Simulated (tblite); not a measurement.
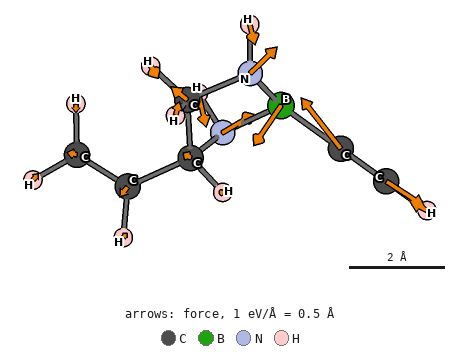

Starting geometry of C6H9BN2 with the computed forces as orange arrows. The picture is a ball-and-stick view, seen at a tilt.

Computed with tblite 0.8.0, GFN2-xTB geometry optimisation, gas phase. 

What follows when this structure is relaxed?

It isn't relaxed: the largest force vector, on a C atom, is 2.89 eV/Å. The final displacements have little in common with the starting forces (cosine between the two patterns 0.20). An H atom moves most after the best rigid fit: 2.99 Å. By element the largest moves are H 2.99 Å, N 1.46 Å, C 1.03 Å, B 0.84 Å. Among the contacts that change: B–N 1.540 → 1.407 Å, H–N 1.062 → 1.004 Å, B–C 1.571 → 1.518 Å, C–C 1.520 → 1.552 Å. Bond angles that change, for instance: B–N–H 106.4° → 130.0°, B–N–H 113.2° → 130.1°, B–N–C 97.5° → 112.5°. Among other motions, torsion angles change about C–C by about 165°, C–C by about 50°. Over 218 geometry steps the energy falls by 55.7 kcal/mol. The run took 0.91 s on 1 thread of AMD EPYC 9R45 96-Core Processor, on a shared host.
